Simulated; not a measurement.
**FH2OPSi (SMILES F[SiH]1OP1): density, localisation and related maps**

Input

```
crystal:
  periodic: [false, false, false]
  atoms:
    - { symbol: F, position_ang: [-2.08943, -0.11279, -1.17669] }
    - { symbol: Si, position_ang: [-0.4888, -0.0468, -0.9759] }
    - { symbol: O, position_ang: [-0.0585, 1.1569, -0.0433] }
    - { symbol: P, position_ang: [1.1284, 0.6743, 0.9824] }
    - { symbol: H, position_ang: [0.17411, -0.13783, -2.31735] }
    - { symbol: H, position_ang: [0.199, 0.0408, 1.9131] }
basis:
  gaussian: { orbitals: def2-SVP }
hamiltonian:
  xc: pbe0
  dispersion: d4
relax:
  f_tol: 0.015
  max_steps: 40
output:
  orbitals: {}
```

Command:

```sh
dft run input.yaml --threads 1 --pin off --max-ram 2048MiB --backend cpu --events-out ev --progress --plain --runs-dir out
```

The fields are those of the relaxed geometry.

All numbers below come from an electronic-structure code, RKS PBE0-D4/def2-SVP.

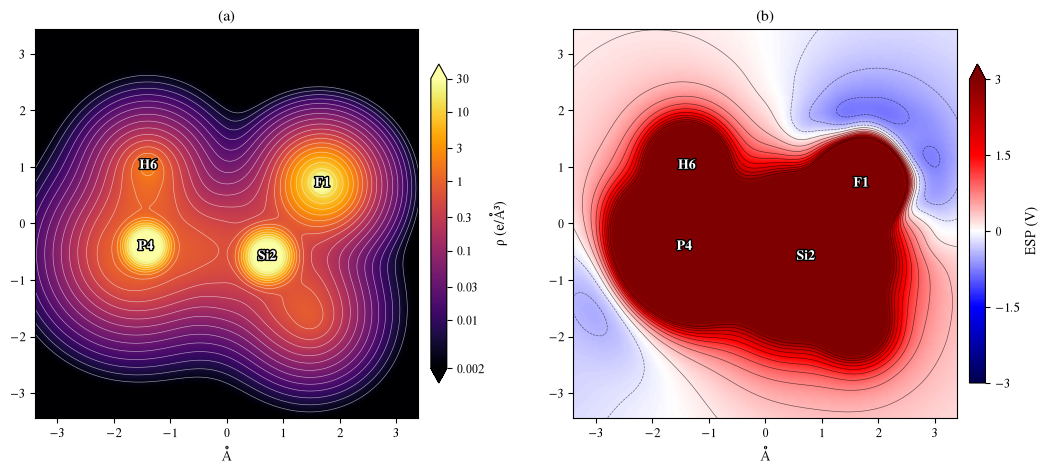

Figure 1. (a) total electron density; (b) electrostatic potential on the plane of atoms F1, Si2 and P4.

> Interpret the plot.

- Atoms in the plane: F, Si, P and H.
- Si–F (1.61 Å): ρ is about 1 e/Å³ halfway.
- Si–P (2.16 Å): ρ at the midpoint is about 0.71 e/Å³.
- P–H (1.44 Å): ρ is about 1.1 e/Å³ halfway.
- In this plane, outside the dense part of the molecule, the potential is most negative (−0.8 V) near F1.

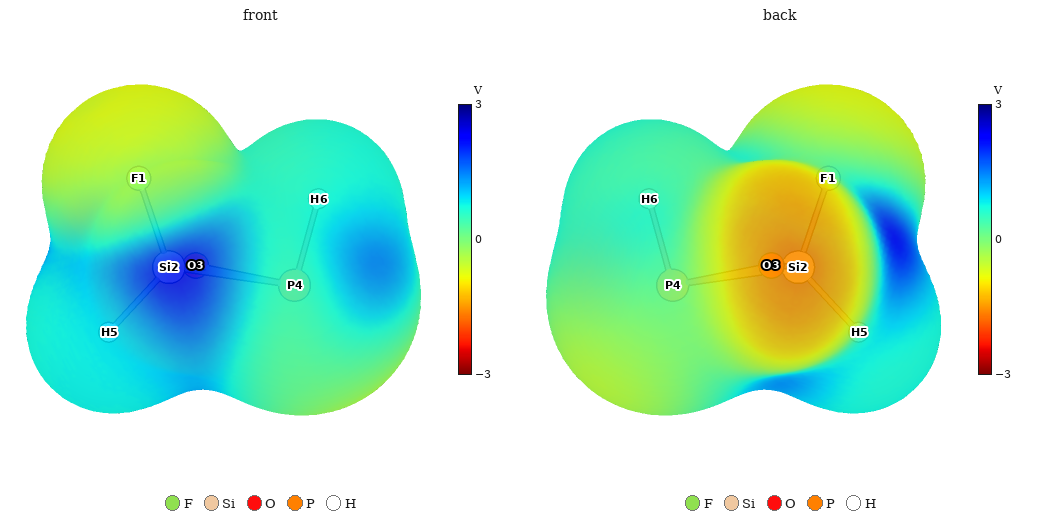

Figure 2. The electrostatic potential painted on the density surface at 0.002 e/bohr³, seen from the front and from behind; the colour scale runs from red (negative) to blue (positive).

> Which sites attract a positive test charge, and which a negative one?

A positive charge is drawn to the negative regions and a negative charge to the positive ones. The most negative region (about −1.5 V) lies over O3, the most positive (about +2.1 V) over Si2. O3 is a likely acceptor of a hydrogen bond.

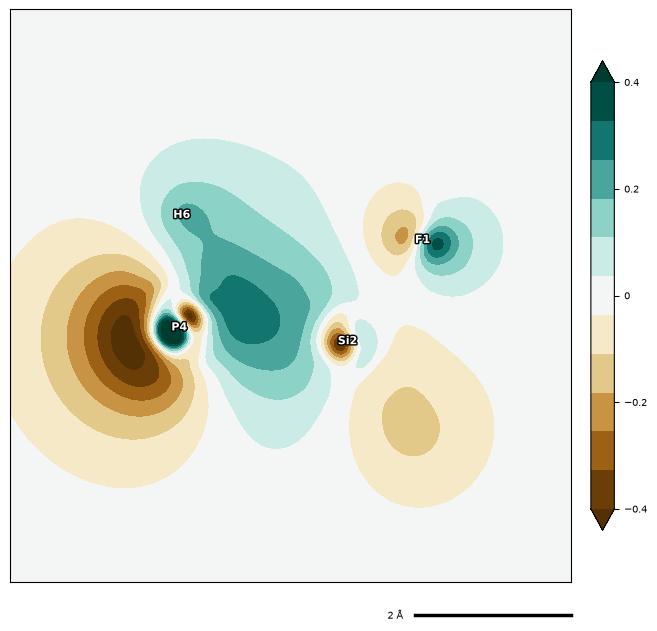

Figure 3. One frontier orbital on the plane of atoms Si2, P4 and H6 (values in Å⁻³ᐟ²; the overall sign is arbitrary).

> Which orbital is it: HOMO or LUMO?

The HOMO, at −7.47 eV. It lies mainly on P4 (about 50 %), Si2 (about 20 %) and O3 (about 20 %).

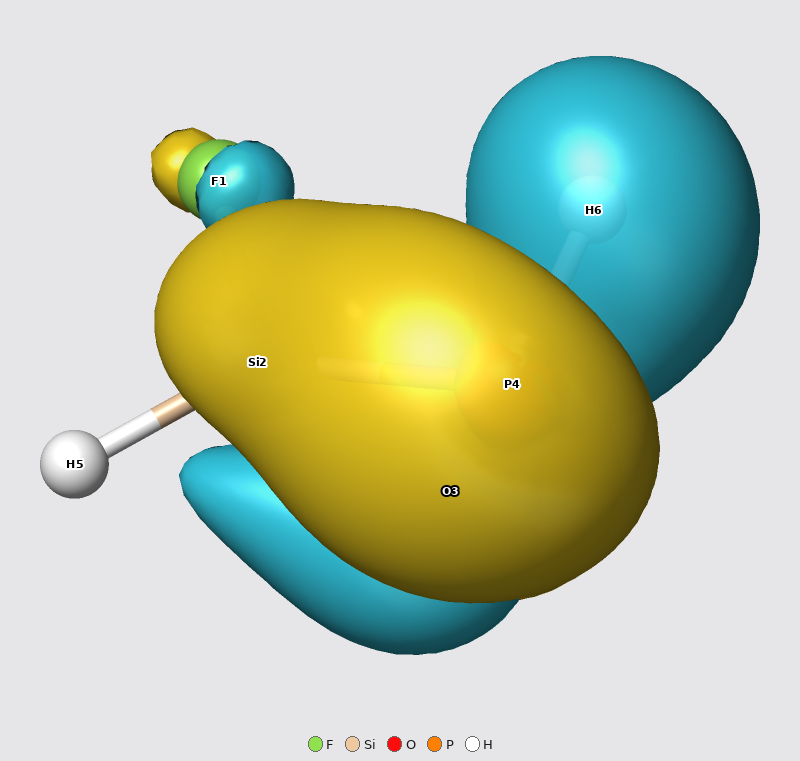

Figure 4. The HOMO−1 at ±0.08 Å⁻³ᐟ² (yellow and cyan are the two phases), seen at a tilt.

> Where does this orbital lie, and at what energy?

By Hirshfeld shares it lies mainly on P4 (about 40 %), O3 (about 35 %) and H6 (about 15 %). Its energy is −8.30 eV.

Cost: the PBE0-D4/def2-SVP relaxation behind this (6 atoms in its input) needed 15 s on one thread of Intel Xeon 6975P-C (Granite Rapids). The host was shared, and the program was a development build.
